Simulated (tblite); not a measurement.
**Geometry relaxation of C5H15FSi3 (part 1 of 2)**

System: C5H15FSi3.
Method: GFN2-xTB geometry optimisation, gas phase (tblite 0.8.0).

It belongs to a series of runs on one base structure; here: SiH2 inserted into a C-Si bond.

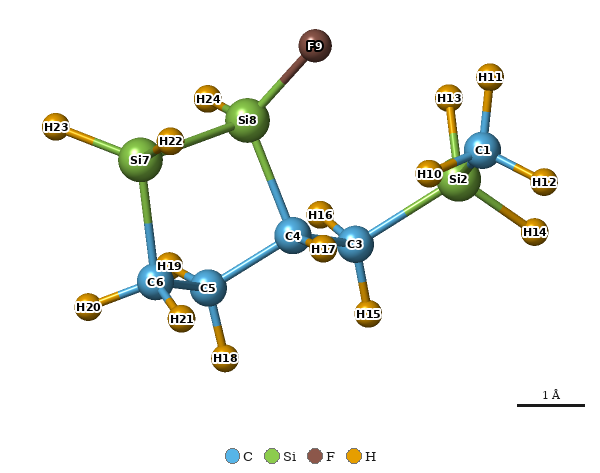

*The structure as given in the input (ball-and-stick view, seen at a tilt; atoms are numbered from 1 in the order of the input).*

Bond lengths as drawn: C–C 1.49 to 1.51 Å, C–H 1.10 to 1.12 Å, C–Si 1.86 to 1.89 Å, F–Si 1.64 Å, H–Si 1.42 to 1.48 Å and Si–Si 2.27 Å.

**Input**
```
{"job": {"kind": "relax", "xc": "GFN2-xTB", "basis": "xTB"}, "charge": 0, "multiplicity": 1}
C      2.710200     1.084000     0.257300
Si     2.559400    -0.675300    -0.311600
C      0.887600    -1.427300     0.008500
C     -0.185800    -0.394900     0.215600
C     -1.557200    -0.979300     0.481700
C     -2.512400     0.121600     0.799500
Si    -2.423200     1.366700    -0.625000
Si    -0.502600     0.462400    -1.419000
F      0.614900     1.599000    -1.816100
H      1.752500     1.457600     0.673100
H      3.027700     1.725000    -0.598900
H      3.460200     1.173800     1.061800
H      2.786400    -0.728500    -1.751500
H      3.588100    -1.458000     0.413500
H      0.911500    -2.192600     0.807100
H      0.603900    -1.973700    -0.918400
H      0.061500     0.368000     0.967000
H     -1.496000    -1.663400     1.353600
H     -1.921200    -1.584500    -0.363200
H     -3.535500    -0.301100     0.759600
H     -2.383200     0.603100     1.786700
H     -2.146300     2.699100    -0.094500
H     -3.503100     1.262800    -1.540200
H     -0.808900    -0.524600    -2.472300
```

The first line tells a small driver script what to run in tblite; the rest is the geometry in Å.

Hardware: 1 CPU thread, shared host.

Command:
```bash
OMP_NUM_THREADS=1 python <driver script> task.json out
```

**Output**
```
step      E/eV     max force
  0    -769.60072    1.918
  1    -769.81070    0.832
  2    -769.90023    0.618
  3    -769.98578    0.636
  4    -770.05720    0.653
  5    -770.10692    0.459
  6    -770.14881    0.498
  7    -770.18880    0.409
  8    -770.22114    0.418
  9    -770.24356    0.328
 10    -770.25879    0.262
 11    -770.26956    0.237
 12    -770.27775    0.207
 13    -770.28449    0.213
 14    -770.29010    0.178
 15    -770.29521    0.209
 16    -770.29985    0.171
 17    -770.30336    0.117
 18    -770.30612    0.124
 19    -770.30862    0.128
 20    -770.31123    0.124
 21    -770.31431    0.127
 22    -770.31796    0.154
 23    -770.32191    0.180
 24    -770.32559    0.152
 25    -770.32850    0.122
 26    -770.33088    0.101
 27    -770.33347    0.144
 28    -770.33614    0.163
 29    -770.33822    0.105
 30    -770.33961    0.086
 31    -770.34076    0.080
 32    -770.34222    0.124
 33    -770.34414    0.139
 34    -770.34590    0.089
 35    -770.34710    0.076
 36    -770.34807    0.072
 37    -770.34939    0.109
 38    -770.35126    0.137
 39    -770.35323    0.112
 40    -770.35471    0.063
 41    -770.35591    0.070
 42    -770.35741    0.093
 43    -770.35964    0.119
 44    -770.36228    0.132
 45    -770.36477    0.124
 46    -770.36722    0.133
 47    -770.37041    0.142
 48    -770.37490    0.191
 49    -770.37986    0.176
 50    -770.38351    0.111
 51    -770.38570    0.093
 52    -770.38748    0.097
 53    -770.38990    0.122
 54    -770.39277    0.119
 55    -770.39517    0.112
 56    -770.39717    0.123
 57    -770.39886    0.099
 58    -770.40131    0.105
 59    -770.40313    0.105
 60    -770.40508    0.092
 61    -770.40688    0.106
 62    -770.40889    0.096
 63    -770.41084    0.092
 64    -770.41263    0.079
 65    -770.41388    0.077
 66    -770.41476    0.073
 67    -770.41550    0.061
 68    -770.41640    0.059
 69    -770.41703    0.078
 70    -770.41786    0.077
 71    -770.41863    0.064
 72    -770.41940    0.060
 73    -770.42007    0.057
 74    -770.42069    0.070
 75    -770.42131    0.061
 76    -770.42200    0.060
 77    -770.42278    0.065
 78    -770.42357    0.075
 79    -770.42422    0.064
 80    -770.42468    0.056
 81    -770.42506    0.047
 82    -770.42542    0.045
 83    -770.42577    0.037
 84    -770.42606    0.039
 85    -770.42647    0.046
 86    -770.42695    0.052
 87    -770.42752    0.052
 88    -770.42800    0.049
 89    -770.42833    0.033
 90    -770.42856    0.036
 91    -770.42876    0.036
 92    -770.42896    0.032
 93    -770.42918    0.034
 94    -770.42939    0.037
 95    -770.42956    0.029
 96    -770.42970    0.027
 97    -770.42983    0.033
 98    -770.42995    0.030
 99    -770.43008    0.029
100    -770.43020    0.021
101    -770.43032    0.023
102    -770.43042    0.024
103    -770.43052    0.024
104    -770.43059    0.019
105    -770.43064    0.017
106    -770.43071    0.020
107    -770.43081    0.021
108    -770.43092    0.027
109    -770.43102    0.019
110    -770.43111    0.018
111    -770.43121    0.022
112    -770.43135    0.030
113    -770.43154    0.037
114    -770.43175    0.032
115    -770.43196    0.038
116    -770.43219    0.033
117    -770.43247    0.029
118    -770.43279    0.036
119    -770.43310    0.040
120    -770.43340    0.046
121    -770.43372    0.045
122    -770.43413    0.043
123    -770.43453    0.061
124    -770.43519    0.069
125    -770.43596    0.067
126    -770.43689    0.067
127    -770.43752    0.061
128    -770.43827    0.073
129    -770.43889    0.104
130    -770.43963    0.072
131    -770.44047    0.066
132    -770.44106    0.056
133    -770.44187    0.072
134    -770.44260    0.082
135    -770.44333    0.067
136    -770.44403    0.053
137    -770.44467    0.073
138    -770.44459    0.168
139    -770.44577    0.056
140    -770.44621    0.050
141    -770.44717    0.037
142    -770.44753    0.042
143    -770.44811    0.057
144    -770.44857    0.059
145    -770.44918    0.063
146    -770.44992    0.073
147    -770.45084    0.067
148    -770.45175    0.074
149    -770.45253    0.068
150    -770.45320    0.092
151    -770.45403    0.096
152    -770.45521    0.083
153    -770.45645    0.069
154    -770.45750    0.077
155    -770.45849    0.054
156    -770.45916    0.062
157    -770.45971    0.052
158    -770.46023    0.059
159    -770.46082    0.073
160    -770.46144    0.059
161    -770.46209    0.057
162    -770.46285    0.059
163    -770.46365    0.056
164    -770.46439    0.052
165    -770.46502    0.054
166    -770.46558    0.047
167    -770.46548    0.119
168    -770.46645    0.071
169    -770.46686    0.045
170    -770.46807    0.041
171    -770.46876    0.054
172    -770.46954    0.046
173    -770.47022    0.048
174    -770.47079    0.059
175    -770.47143    0.061
176    -770.47212    0.052
177    -770.47288    0.063
178    -770.47354    0.050
179    -770.47409    0.054
180    -770.47458    0.054
181    -770.47511    0.056
182    -770.47554    0.049
183    -770.47602    0.060
184    -770.47664    0.067
185    -770.47736    0.055
186    -770.47798    0.058
187    -770.47849    0.064
188    -770.47899    0.057
189    -770.47940    0.089
190    -770.48003    0.064
191    -770.48072    0.046
192    -770.48134    0.041
193    -770.48166    0.040
194    -770.48199    0.039
195    -770.48237    0.054
196    -770.48270    0.039
197    -770.48300    0.032
198    -770.48322    0.029
199    -770.48344    0.035
200    -770.48367    0.033
201    -770.48392    0.042
202    -770.48415    0.040
203    -770.48435    0.027
204    -770.48448    0.024
205    -770.48456    0.021
206    -770.48461    0.012
207    -770.48467    0.015
208    -770.48473    0.015
209    -770.48479    0.021
210    -770.48483    0.017
211    -770.48486    0.015
212    -770.48489    0.013
213    -770.48493    0.014
214    -770.48496    0.014
215    -770.48499    0.014
216    -770.48501    0.016
217    -770.48504    0.019
218    -770.48508    0.020
219    -770.48514    0.022
220    -770.48521    0.020
221    -770.48527    0.019
222    -770.48533    0.012
223    -770.48538    0.013
224    -770.48544    0.017
225    -770.48551    0.025
226    -770.48560    0.026
227    -770.48571    0.020
228    -770.48581    0.017
229    -770.48589    0.016
230    -770.48595    0.018
231    -770.48600    0.012
232    -770.48604    0.012
233    -770.48607    0.011
234    -770.48610    0.012
235    -770.48612    0.012
236    -770.48615    0.011
237    -770.48618    0.011
238    -770.48621    0.010
239    -770.48623    0.010
240    -770.48625    0.009
```

**Trajectory as extended XYZ (Å, eV, eV/Å), 9 of the 241 frames kept, from step=0 to step=240**
```
24
Properties=species:S:1:pos:R:3:forces:R:3 step=0 energy=-769.60072
C     2.7102    1.0840    0.2573    0.1420   1.3280   0.3800
Si    2.5594   -0.6753   -0.3116    1.1270  -0.6590  -0.0690
C     0.8876   -1.4273    0.0085   -0.4990  -1.2880  -0.0310
C    -0.1858   -0.3949    0.2156    0.1960   0.0890  -0.6200
C    -1.5572   -0.9793    0.4817    0.4890  -1.0030   1.3660
C    -2.5124    0.1216    0.7995   -1.8490   0.5080  -0.0340
Si   -2.4232    1.3667   -0.6250    0.8760   0.7170   0.2190
Si   -0.5026    0.4624   -1.4190   -0.2610   1.0800  -0.9730
F     0.6149    1.5990   -1.8161   -0.2920  -0.6080  -0.1060
H     1.7525    1.4576    0.6731    0.7600   0.0390  -0.4080
H     3.0277    1.7250   -0.5989   -0.3570  -0.3260   0.9060
H     3.4602    1.1738    1.0618   -0.3130   0.1120  -0.4540
H     2.7864   -0.7285   -1.7515    0.1260  -0.0580  -0.2350
H     3.5881   -1.4580    0.4135   -0.1050  -0.0280  -0.1670
H     0.9115   -2.1926    0.8071   -0.0430   0.3630  -0.1310
H     0.6039   -1.9737   -0.9184    0.1680  -0.0680   0.5960
H     0.0615    0.3680    0.9670   -0.0580  -0.5380   0.1940
H    -1.4960   -1.6634    1.3536   -0.0140   0.0370  -0.2730
H    -1.9212   -1.5845   -0.3632    0.1760   0.1970   0.1640
H    -3.5355   -0.3011    0.7596    0.2800   0.1540   0.4910
H    -2.3832    0.6031    1.7867    0.1140  -0.5080  -0.4250
H    -2.1463    2.6991   -0.0945   -0.3590   0.2020   0.0340
H    -3.5031    1.2628   -1.5402   -0.8980   0.0970  -0.4110
H    -0.8089   -0.5246   -2.4723    0.5960   0.1620  -0.0140
24
Properties=species:S:1:pos:R:3:forces:R:3 step=30 energy=-770.33961
C     2.8134    1.0504    0.3004    0.0060   0.0050   0.0110
Si    2.6341   -0.7344   -0.3258    0.0030  -0.0350  -0.0280
C     0.8943   -1.4582    0.0118    0.0020   0.0220   0.0050
C    -0.2229   -0.4170    0.0582    0.0270   0.0180   0.0170
C    -1.5686   -1.0042    0.5091    0.0190   0.0330  -0.0130
C    -2.5949    0.1102    0.7521   -0.0040   0.0210   0.0010
Si   -2.5485    1.4117   -0.6598   -0.0200  -0.0130  -0.0100
Si   -0.6054    0.5512   -1.5505    0.0190   0.0130   0.0460
F     0.5570    1.6466   -1.8400   -0.0040   0.0120  -0.0320
H     1.8817    1.4321    0.7037    0.0230   0.0470   0.0300
H     3.1010    1.7115   -0.5104    0.0050   0.0050   0.0050
H     3.5674    1.1352    1.0764    0.0180  -0.0090   0.0120
H     2.9095   -0.7791   -1.7662   -0.0190  -0.0080  -0.0490
H     3.6147   -1.5870    0.3633    0.0120  -0.0420   0.0040
H     0.9186   -1.9800    0.9747   -0.0190  -0.0190  -0.0360
H     0.6619   -2.2160   -0.7407   -0.0110   0.0220   0.0340
H     0.0587    0.3186    0.8229   -0.0180   0.0150   0.0270
H    -1.4339   -1.5829    1.4301   -0.0160  -0.0110  -0.0590
H    -1.9346   -1.6908   -0.2613   -0.0200  -0.0110   0.0550
H    -3.5894   -0.3175    0.8809    0.0260  -0.0280   0.0230
H    -2.3464    0.6039    1.6938   -0.0360  -0.0210   0.0310
H    -2.4844    2.7486   -0.0434   -0.0270  -0.0230  -0.0780
H    -3.7736    1.3638   -1.4684    0.0180  -0.0100   0.0100
H    -0.5215   -0.2969   -2.7364    0.0180   0.0170  -0.0070
24
Properties=species:S:1:pos:R:3:forces:R:3 step=60 energy=-770.40508
C     3.1122    0.8931    0.3708   -0.0020  -0.0050   0.0120
Si    2.6244   -0.7675   -0.4186    0.0390   0.0410  -0.0410
C     0.8641   -1.3323    0.0497    0.0040  -0.0450   0.0140
C    -0.2283   -0.2648    0.1220   -0.0120  -0.0300   0.0470
C    -1.5543   -0.9015    0.5674   -0.0370   0.0220   0.0330
C    -2.6723    0.1311    0.7434   -0.0120   0.0270  -0.0070
Si   -2.7705    1.2421   -0.8181   -0.0120   0.0060   0.0330
Si   -0.6255    0.7022   -1.4837   -0.0320  -0.0540   0.0470
F     0.3827    1.9678   -1.6167    0.0170  -0.0070  -0.0220
H     2.3023    1.3281    0.9486    0.0120  -0.0110   0.0170
H     3.3840    1.6183   -0.3902   -0.0160  -0.0220  -0.0020
H     3.9679    0.7812    1.0312   -0.0300   0.0090   0.0050
H     2.7243   -0.6747   -1.8798   -0.0110   0.0230  -0.0560
H     3.5526   -1.8213    0.0316   -0.0300   0.0190  -0.0020
H     0.9186   -1.8327    1.0204   -0.0080   0.0050   0.0880
H     0.5511   -2.1084   -0.6506   -0.0110  -0.0170  -0.0900
H     0.0634    0.4561    0.8964   -0.0130   0.0230   0.0020
H    -1.4027   -1.4458    1.5049   -0.0160  -0.0090   0.0170
H    -1.8669   -1.6356   -0.1839    0.0450  -0.0040   0.0310
H    -3.6118   -0.3854    0.9449    0.0160   0.0190  -0.0020
H    -2.4657    0.7421    1.6247    0.0360  -0.0160  -0.0030
H    -3.0658    2.6290   -0.4262    0.0110  -0.0300  -0.0240
H    -3.8948    0.7979   -1.6540    0.0490   0.0010  -0.0450
H    -0.3005   -0.0992   -2.6597    0.0140   0.0560  -0.0510
```

The GFN2-xTB geometry optimisation behind this (24 atoms in its input) needed 3.1 s (wall time) on one thread of Arm Neoverse V1, with a peak memory of 0.18 GiB. The machine was shared with other jobs, which can slow a run.
